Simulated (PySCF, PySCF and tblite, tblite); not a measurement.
# C4H13ClS3Si3: conformers and averaged spectra, part 3 of 4

PySCF and tblite. Atoms count from 0. Earlier steps stand in the parts before.

### Step 10. The ensemble: properties at PBE0/pcSseg-1

Job settings and geometry (Å):

```
{"job": {"study": "conf", "smiles": "C[Si]1(C)S[SiH](Cl)S[Si](C)(C)S1", "search": {"seed": 4198, "n_embed": 60, "ff_keep": 14, "window": 2.5, "nmax": 6, "temps": [150, 298.15, 350, 500, 800], "t_ref": 298.15, "order": 0.002, "w0": 100.0}, "level": {"nmr": {"xc": "PBE0", "basis": "pcSseg-1"}}, "kind": "conf"}, "charge": 0, "multiplicity": 1}
C     -2.703972     1.881497    -1.122814
Si    -1.649882     0.593852    -0.228899
C     -2.490361    -0.249587     1.249407
S     -1.127461    -0.886900    -1.750036
Si    -0.207112    -2.490453    -0.660418
Cl    -1.582303    -3.749720     0.076959
S      0.993061    -1.830087     0.984438
Si     1.741503     0.150416     0.406569
C      2.960875     0.618164     1.772061
C      2.484337     0.055537    -1.338052
S      0.145440     1.617100     0.454226
H     -2.218393     2.225128    -2.030561
H     -3.668925     1.467840    -1.395244
H     -2.867800     2.741465    -0.482958
H     -2.844226     0.492041     1.959308
H     -1.802026    -0.906667     1.776188
H     -3.340915    -0.845390     0.930445
H      0.628735    -3.131539    -1.654060
H      2.500756     0.544042     2.752320
H      3.824248    -0.038259     1.757426
H      3.303123     1.638348     1.637923
H      3.249781    -0.712497    -1.398381
H      1.722620    -0.169318    -2.080669
H      2.937165     1.004752    -1.607623
```

What it wrote:

```text
conformer  sym    E(xTB)   E(DFT)   G(298.15 K)  weight  dipole/D
    1     C1      0.000    0.000    0.000   0.5930    1.499
    2     C1      0.788    0.488    0.400   0.3021    2.608
    3     C1      1.168    1.737    1.421   0.0539    3.107
    4     Cs      1.171    1.034    1.454   0.0509    2.495

mean shielding (ppm) by class
class atoms           150 K   298.15 K      350 K      500 K      800 K
  0 C  0,9          177.955    177.847     177.86    177.917    178.007
  1 Si 1,7          312.363    312.861    312.954    313.113    313.228
  2 C  2,8          178.075    177.892    177.825    177.674    177.514
  3 S  3,6          632.377    631.653    631.579    631.512    631.537
  4 Si 4            337.276     337.24     337.17    336.967    336.689
  5 Cl 5            846.853    844.932    845.125    846.161    847.994
  6 S  10           657.046    658.169    658.428    658.958    659.506
  7 H  11,12,13      31.023      31.03     31.032     31.037     31.043
  8 H  14,15,16      30.974     30.976     30.976     30.977     30.978
  9 H  17            25.494      25.53     25.534     25.539      25.54
```

Run time: 7 min. Hardware: 1 thread of Arm Neoverse V2, shared host. This counts the runs that the step sums up.

The search (ETKDG, MMFF94s, GFN2-xTB) embedded 60 structures, kept 5 distinct ones after the force field and 5 after xTB; 4 were carried on (window 2.5 kcal/mol at the search's own energies). Energies: PBE0/pcSseg-1 with D3(BJ).

The conformers at 298 K:

| no. | group | mirror pair | ΔE xTB | ΔE DFT | ΔG | weight (%) | μ (D) | A, B, C (GHz) |
| --- | --- | --- | --- | --- | --- | --- | --- | --- |
| 1 | C1 | yes | 0.00 | 0.00 | 0.00 | 59.3 | 1.50 | 0.53, 0.43, 0.31 |
| 2 | C1 | yes | 0.79 | 0.49 | 0.40 | 30.2 | 2.61 | 0.51, 0.46, 0.33 |
| 3 | C1 | yes | 1.17 | 1.74 | 1.42 | 5.4 | 3.11 | 0.51, 0.42, 0.28 |
| 4 | Cs | no | 1.17 | 1.03 | 1.45 | 5.1 | 2.50 | 0.49, 0.46, 0.32 |

Energies in kcal/mol. ΔG holds xTB vibrations and rotation, symmetry numbers and mirror pairs.

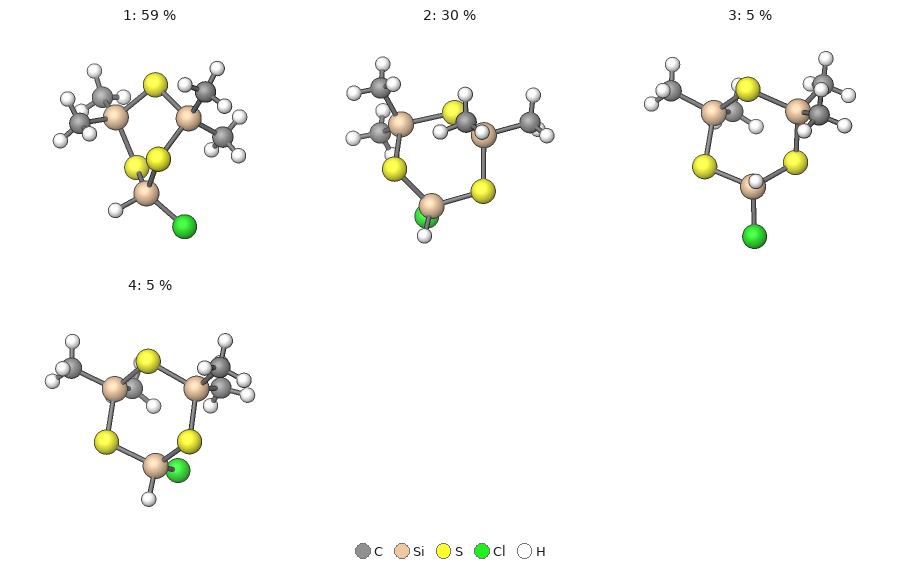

Conformers, most populated first.

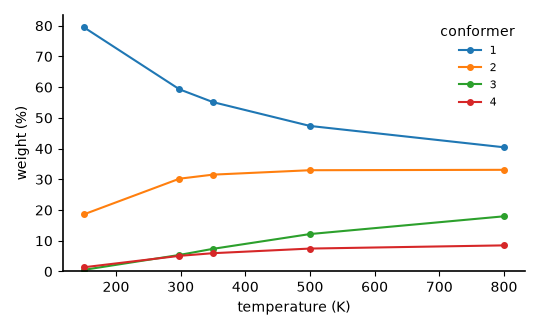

Weights against temperature.

Other ways of weighting, at the same temperature:

| scheme | 1 | 2 | 3 | 4 | mean μ (D) |
| --- | --- | --- | --- | --- | --- |
| DFT free energy | 59 | 30 | 5 | 5 | 1.97 |
| DFT energy, symmetry counted | 63 | 28 | 3 | 6 | 1.92 |
| DFT energy alone | 60 | 26 | 3 | 10 | 1.95 |
| xTB energy, symmetry counted | 68 | 18 | 9 | 5 | 1.90 |
| xTB free energy | 62 | 19 | 15 | 4 | 1.99 |
| lowest conformer only | 100 | 0 | 0 | 0 | 1.50 |
| equal weights | 25 | 25 | 25 | 25 | 2.43 |
| conformers found from three starts alone | 92 | 0 | 8 | 0 | 1.63 |

Shifts against references run at the same level (¹H TMS 31.72, ³⁵Cl HCl 950, ³³S CS2 504, ¹³C TMS 186.9, ²⁹Si TMS 349.2 ppm of shielding), by class of atoms, at 298 K:

| atoms | environment | no. 1 | no. 2 | no. 3 | average |
| --- | --- | --- | --- | --- | --- |
| C0, C9 | methyl carbon bonded to Si | 8.6 | 10.6 | 7.3 | 9.1 |
| C2, C8 | methyl carbon bonded to Si | 8.9 | 8.4 | 11.0 | 9.0 |
| H17 | hydrogen on a silicon bonded to Cl, 2 S, in a 6-membered ring | 6.27 | 6.03 | 6.32 | 6.19 |
| H14, H15, H16 and 3 more | hydrogen on a methyl carbon bonded to Si | 0.75 | 0.72 | 0.72 | 0.74 |
| H11, H12, H13 and 3 more | hydrogen on a methyl carbon bonded to Si | 0.69 | 0.70 | 0.61 | 0.69 |
| Si1, Si7 | silicon bonded to 2 C, 2 S, in a 6-membered ring | 37.3 | 35.1 | 36.3 | 36.3 |
| Si4 | silicon bonded to Cl, 2 S, H, in a 6-membered ring | 12.1 | 10.8 | 17.3 | 11.9 |
| S3, S6 | sulfur bonded to 2 Si, in a 6-membered ring | -130 | -123 | -130 | -128 |
| S10 | sulfur bonded to 2 Si, in a 6-membered ring | -152 | -158 | -162 | -154 |
| Cl5 | chlorine bonded to Si | 98 | 121 | 61 | 105 |

Effective distances for nuclear Overhauser effects, ⟨r⁻⁶⟩^(−1/6) over all pairs of two classes (Å): H11···H17 4.17.

### Step 11. Shieldings, conformer 1: BLYP/cc-pVDZ

Job settings and geometry (Å):

```
{"job": {"xc": "BLYP", "basis": "cc-pVDZ", "kind": "nmr", "pop": false}, "charge": 0, "multiplicity": 1}
C     -2.703972     1.881497    -1.122814
Si    -1.649882     0.593852    -0.228899
C     -2.490361    -0.249587     1.249407
S     -1.127461    -0.886900    -1.750036
Si    -0.207112    -2.490453    -0.660418
Cl    -1.582303    -3.749720     0.076959
S      0.993061    -1.830087     0.984438
Si     1.741503     0.150416     0.406569
C      2.960875     0.618164     1.772061
C      2.484337     0.055537    -1.338052
S      0.145440     1.617100     0.454226
H     -2.218393     2.225128    -2.030561
H     -3.668925     1.467840    -1.395244
H     -2.867800     2.741465    -0.482958
H     -2.844226     0.492041     1.959308
H     -1.802026    -0.906667     1.776188
H     -3.340915    -0.845390     0.930445
H      0.628735    -3.131539    -1.654060
H      2.500756     0.544042     2.752320
H      3.824248    -0.038259     1.757426
H      3.303123     1.638348     1.637923
H      3.249781    -0.712497    -1.398381
H      1.722620    -0.169318    -2.080669
H      2.937165     1.004752    -1.607623
```

What it wrote:

```text
coarse grid: 23776 points
cycle   1  E = -2683.3222331387  dE =  9.969e-01  |g| = 9.541e-01  |ddm| = 9.484e+00
cycle   2  E = -2683.0038320693  dE =  3.184e-01  |g| = 1.398e+00  |ddm| = 4.959e+00
cycle   3  E = -2683.5664577318  dE = -5.626e-01  |g| = 1.695e-01  |ddm| = 2.979e+00
cycle   4  E = -2683.5756387038  dE = -9.181e-03  |g| = 4.892e-02  |ddm| = 4.851e-01
cycle   5  E = -2683.5762646677  dE = -6.260e-04  |g| = 2.211e-02  |ddm| = 1.398e-01
cycle   6  E = -2683.5764109908  dE = -1.463e-04  |g| = 3.639e-03  |ddm| = 5.527e-02
cycle   7  E = -2683.5764158274  dE = -4.837e-06  |g| = 1.001e-03  |ddm| = 1.115e-02
final grid: 197432 points
cycle   8  E = -2683.6200089565  dE = -2.678e-05  |g| = 1.243e-02  |ddm| = 9.019e-02
cycle   9  E = -2683.6199410545  dE =  6.790e-05  |g| = 1.983e-02  |ddm| = 6.171e-02
cycle  10  E = -2683.6200499807  dE = -1.089e-04  |g| = 1.263e-03  |ddm| = 3.873e-02
cycle  11  E = -2683.6200505099  dE = -5.292e-07  |g| = 3.413e-04  |ddm| = 3.600e-03
cycle  12  E = -2683.6200505465  dE = -3.660e-08  |g| = 7.485e-05  |ddm| = 9.504e-04
cycle  13  E = -2683.6200505481  dE = -1.636e-09  |g| = 2.678e-05  |ddm| = 2.251e-04
cycle  14  E = -2683.6200505483  dE = -2.146e-10  |g| = 6.031e-06  |ddm| = 6.678e-05
converged SCF energy = -2683.6200505483

GIAO shielding tensors (ppm)
atom      isotropic    diamagn.    paramagn.     s11        s22        s33       span
  0 C      184.750     244.120     -59.370    175.859    179.867    198.523     22.664
  1 Si     363.101     888.814    -525.714    347.487    367.442    374.373     26.887
  2 C      180.011     245.904     -65.892    168.887    178.386    192.761     23.874
  3 S      622.641    1064.648    -442.007    557.865    645.359    664.701    106.836
  4 Si     389.255     885.098    -495.843    345.441    396.749    425.575     80.133
  5 Cl     853.498    1149.358    -295.860    761.567    848.215    950.712    189.145
  6 S      646.478    1064.337    -417.860    559.063    620.929    759.442    200.379
  7 Si     360.125     888.587    -528.462    344.568    364.586    371.221     26.653
  8 C      185.420     243.983     -58.563    177.550    179.970    198.739     21.189
  9 C      181.284     245.704     -64.421    168.021    179.908    195.921     27.900
 10 S      661.737    1066.199    -404.462    618.225    660.496    706.489     88.264
 11 H       31.063      30.998       0.065     27.025     29.632     36.532      9.507
 12 H       31.248      28.405       2.843     26.937     28.704     38.104     11.167
 13 H       31.279      29.585       1.694     27.009     28.981     37.846     10.837
 14 H       31.236      30.766       0.470     27.483     28.121     38.102     10.619
 15 H       30.077      34.796      -4.720     26.029     30.649     33.552      7.523
 16 H       31.094      30.517       0.577     26.782     29.515     36.985     10.203
 17 H       25.177      30.979      -5.803     21.040     22.953     31.536     10.496
 18 H       31.073      30.927       0.146     27.029     29.745     36.443      9.414
 19 H       31.311      28.303       3.007     27.034     28.687     38.211     11.177
 20 H       31.282      29.373       1.909     26.974     28.948     37.923     10.949
 21 H       31.366      30.178       1.188     27.464     28.705     37.930     10.465
 22 H       30.092      34.502      -4.410     24.758     31.287     34.232      9.474
 23 H       31.397      30.664       0.733     27.751     28.234     38.207     10.456
```

Run time: 95 s. Hardware: 1 thread of Arm Neoverse V2, shared host; peak memory 1.2 GiB.

In short: HOMO -5.51 eV, LUMO -0.61 eV; dipole 1.43 D.

### Step 12. Shieldings, conformer 2: BLYP/cc-pVDZ

Job settings and geometry (Å):

```
{"job": {"xc": "BLYP", "basis": "cc-pVDZ", "kind": "nmr", "pop": false}, "charge": 0, "multiplicity": 1}
C      2.222199     1.134076    -0.220908
Si     1.677206    -0.679188    -0.375811
C      2.792907    -1.760683    -1.449850
S      1.738448    -1.591891     1.616062
Si    -0.029024    -0.961841     2.648456
Cl    -1.425859    -2.410064     2.587459
S     -0.798766     0.901238     1.918578
Si    -1.587065     0.490904    -0.082940
C     -3.269470    -0.369412     0.060285
C     -1.644871     2.195662    -0.910737
S     -0.309270    -0.836895    -1.235059
H      1.589416     1.680566     0.474341
H      3.242459     1.193431     0.146063
H      2.180692     1.636862    -1.182577
H      2.891779    -1.339096    -2.444071
H      2.387451    -2.762447    -1.549814
H      3.781109    -1.840958    -1.010180
H      0.378559    -0.660824     3.999532
H     -3.191466    -1.320363     0.580142
H     -3.973187     0.253234     0.604752
H     -3.679963    -0.564394    -0.925392
H     -0.663811     2.659364    -0.954855
H     -2.020616     2.109823    -1.925046
H     -2.300592     2.862660    -0.360872
```

What it wrote:

```text
coarse grid: 23776 points
cycle   1  E = -2683.3216057629  dE =  9.880e-01  |g| = 9.565e-01  |ddm| = 9.483e+00
cycle   2  E = -2682.9998616716  dE =  3.217e-01  |g| = 1.404e+00  |ddm| = 4.954e+00
cycle   3  E = -2683.5669926607  dE = -5.671e-01  |g| = 1.722e-01  |ddm| = 2.970e+00
cycle   4  E = -2683.5765276984  dE = -9.535e-03  |g| = 4.656e-02  |ddm| = 4.885e-01
cycle   5  E = -2683.5771035921  dE = -5.759e-04  |g| = 2.088e-02  |ddm| = 1.400e-01
cycle   6  E = -2683.5772368588  dE = -1.333e-04  |g| = 3.478e-03  |ddm| = 5.386e-02
cycle   7  E = -2683.5772412627  dE = -4.404e-06  |g| = 1.010e-03  |ddm| = 1.051e-02
final grid: 197432 points
cycle   8  E = -2683.6198831080  dE = -2.442e-05  |g| = 1.300e-02  |ddm| = 9.006e-02
cycle   9  E = -2683.6198044383  dE =  7.867e-05  |g| = 2.101e-02  |ddm| = 6.568e-02
cycle  10  E = -2683.6199282268  dE = -1.238e-04  |g| = 1.546e-03  |ddm| = 4.161e-02
cycle  11  E = -2683.6199290311  dE = -8.043e-07  |g| = 3.893e-04  |ddm| = 4.125e-03
cycle  12  E = -2683.6199290771  dE = -4.594e-08  |g| = 9.073e-05  |ddm| = 9.966e-04
cycle  13  E = -2683.6199290795  dE = -2.409e-09  |g| = 2.936e-05  |ddm| = 2.716e-04
cycle  14  E = -2683.6199290797  dE = -2.774e-10  |g| = 6.497e-06  |ddm| = 8.592e-05
converged SCF energy = -2683.6199290797

GIAO shielding tensors (ppm)
atom      isotropic    diamagn.    paramagn.     s11        s22        s33       span
  0 C      181.055     246.853     -65.798    167.088    180.899    195.179     28.091
  1 Si     362.128     888.635    -526.507    348.910    360.235    377.241     28.331
  2 C      185.361     243.928     -58.567    177.239    180.020    198.824     21.585
  3 S      617.375    1062.332    -444.956    536.033    593.874    722.220    186.187
  4 Si     391.802     884.816    -493.014    347.059    404.888    423.458     76.398
  5 Cl     836.020    1150.492    -314.472    717.296    851.414    939.350    222.054
  6 S      641.069    1064.806    -423.737    554.755    642.785    725.666    170.911
  7 Si     366.416     889.028    -522.612    349.293    358.294    391.661     42.368
  8 C      181.186     244.090     -62.904    173.244    174.984    195.328     22.084
  9 C      181.002     245.109     -64.107    171.391    175.131    196.483     25.092
 10 S      666.444    1066.923    -400.480    631.594    647.384    720.353     88.759
 11 H       29.894      35.432      -5.538     24.962     30.558     34.163      9.201
 12 H       31.342      30.251       1.091     27.593     28.223     38.210     10.617
 13 H       31.396      32.790      -1.394     27.479     29.198     37.511     10.033
 14 H       31.313      29.877       1.436     27.075     28.833     38.030     10.956
 15 H       31.010      30.242       0.768     26.912     29.575     36.544      9.632
 16 H       31.273      28.072       3.201     26.973     28.836     38.011     11.038
 17 H       25.550      29.442      -3.893     21.561     22.454     32.634     11.073
 18 H       30.437      32.141      -1.704     25.072     31.215     35.024      9.952
 19 H       31.206      28.806       2.400     27.726     28.091     37.802     10.076
 20 H       31.171      29.972       1.199     27.030     28.474     38.008     10.978
 21 H       31.088      33.693      -2.605     26.821     31.236     35.206      8.385
 22 H       31.280      30.642       0.638     27.718     28.328     37.793     10.075
 23 H       31.200      29.615       1.584     27.019     28.510     38.070     11.050
```

It took 96 s on 1 thread of Arm Neoverse V2, shared host; peak memory 1.2 GiB.

This run: HOMO -5.50 eV, LUMO -0.66 eV; dipole 2.36 D.

### Step 13. Shieldings, conformer 3: BLYP/cc-pVDZ

Job settings and geometry (Å):

```
{"job": {"xc": "BLYP", "basis": "cc-pVDZ", "kind": "nmr", "pop": false}, "charge": 0, "multiplicity": 1}
C      3.056940     0.422584     1.173259
Si     1.660949     0.014726    -0.043596
C      2.183527     0.017935    -1.866220
S      0.961485    -2.023286     0.325895
Si    -0.284981    -1.853975     2.064305
Cl    -0.651149    -3.704444     2.722528
S     -2.157643    -0.908396     1.637476
Si    -1.780168     0.487274    -0.008134
C     -1.789573    -0.481080    -1.642355
C     -3.112935     1.817545     0.141015
S      0.115671     1.500769     0.297681
H      2.716451     0.383309     2.204483
H      3.878395    -0.279134     1.064826
H      3.437959     1.422274     0.990964
H      1.357482    -0.233312    -2.525089
H      2.972901    -0.706970    -2.036499
H      2.553633     0.997244    -2.152030
H      0.410562    -1.072598     3.069393
H     -1.561680     0.167137    -2.483570
H     -1.059996    -1.287478    -1.628478
H     -2.765967    -0.924422    -1.814159
H     -4.099177     1.366678     0.159216
H     -2.989689     2.392601     1.053155
H     -3.064733     2.504782    -0.696510
```

What it wrote:

```text
coarse grid: 23776 points
cycle   1  E = -2683.3209643948  dE =  9.991e-01  |g| = 9.552e-01  |ddm| = 9.498e+00
cycle   2  E = -2682.9981852324  dE =  3.228e-01  |g| = 1.405e+00  |ddm| = 4.960e+00
cycle   3  E = -2683.5652191002  dE = -5.670e-01  |g| = 1.743e-01  |ddm| = 2.979e+00
cycle   4  E = -2683.5750420542  dE = -9.823e-03  |g| = 4.757e-02  |ddm| = 4.925e-01
cycle   5  E = -2683.5756427228  dE = -6.007e-04  |g| = 2.064e-02  |ddm| = 1.395e-01
cycle   6  E = -2683.5757706033  dE = -1.279e-04  |g| = 3.729e-03  |ddm| = 5.286e-02
cycle   7  E = -2683.5757753778  dE = -4.775e-06  |g| = 1.172e-03  |ddm| = 1.130e-02
final grid: 197432 points
cycle   8  E = -2683.6189385594  dE = -2.058e-05  |g| = 1.291e-02  |ddm| = 9.055e-02
cycle   9  E = -2683.6188578858  dE =  8.067e-05  |g| = 2.109e-02  |ddm| = 6.547e-02
cycle  10  E = -2683.6189829964  dE = -1.251e-04  |g| = 1.548e-03  |ddm| = 4.195e-02
cycle  11  E = -2683.6189838040  dE = -8.077e-07  |g| = 3.814e-04  |ddm| = 4.093e-03
cycle  12  E = -2683.6189838482  dE = -4.421e-08  |g| = 9.587e-05  |ddm| = 1.015e-03
cycle  13  E = -2683.6189838511  dE = -2.854e-09  |g| = 2.805e-05  |ddm| = 2.841e-04
cycle  14  E = -2683.6189838513  dE = -2.492e-10  |g| = 6.561e-06  |ddm| = 8.408e-05
converged SCF energy = -2683.6189838513

GIAO shielding tensors (ppm)
atom      isotropic    diamagn.    paramagn.     s11        s22        s33       span
  0 C      183.646     243.790     -60.143    171.588    181.867    197.484     25.896
  1 Si     366.788     888.808    -522.020    352.433    360.209    387.723     35.289
  2 C      181.805     245.169     -63.364    173.515    175.406    196.494     22.979
  3 S      651.795    1064.708    -412.913    595.003    638.648    721.734    126.731
  4 Si     383.618     884.917    -501.300    342.400    393.783    414.670     72.270
  5 Cl     891.659    1147.904    -256.245    805.659    896.473    972.845    167.186
  6 S      620.171    1062.125    -441.954    557.718    623.183    679.611    121.893
  7 Si     358.795     888.519    -529.724    349.267    357.292    369.827     20.560
  8 C      179.313     246.951     -67.638    167.073    176.681    194.186     27.113
  9 C      185.399     243.801     -58.403    176.827    180.377    198.992     22.165
 10 S      670.535    1066.726    -396.191    635.969    646.057    729.579     93.610
 11 H       30.859      31.523      -0.664     26.741     30.508     35.328      8.587
 12 H       31.334      28.567       2.767     27.418     28.526     38.058     10.640
 13 H       31.256      29.676       1.580     26.963     28.815     37.990     11.026
 14 H       31.127      33.710      -2.583     26.808     31.350     35.225      8.417
 15 H       31.167      29.541       1.626     26.998     28.531     37.973     10.975
 16 H       31.256      30.562       0.694     27.647     28.282     37.840     10.193
 17 H       25.086      32.564      -7.478     21.537     23.605     30.117      8.580
 18 H       31.332      32.845      -1.512     27.375     29.192     37.429     10.054
 19 H       29.930      35.434      -5.504     25.431     30.285     34.075      8.643
 20 H       31.223      30.250       0.973     27.652     28.064     37.954     10.303
 21 H       31.290      27.978       3.312     26.955     28.990     37.925     10.969
 22 H       31.044      30.081       0.963     27.049     29.446     36.636      9.586
 23 H       31.339      29.777       1.562     27.094     28.862     38.061     10.967
```

Run time: 91 s. Hardware: 1 thread of Arm Neoverse V2, shared host; peak memory 1.2 GiB.

This run: HOMO -5.55 eV, LUMO -0.58 eV; dipole 2.74 D.

[end of part 3 of 4]
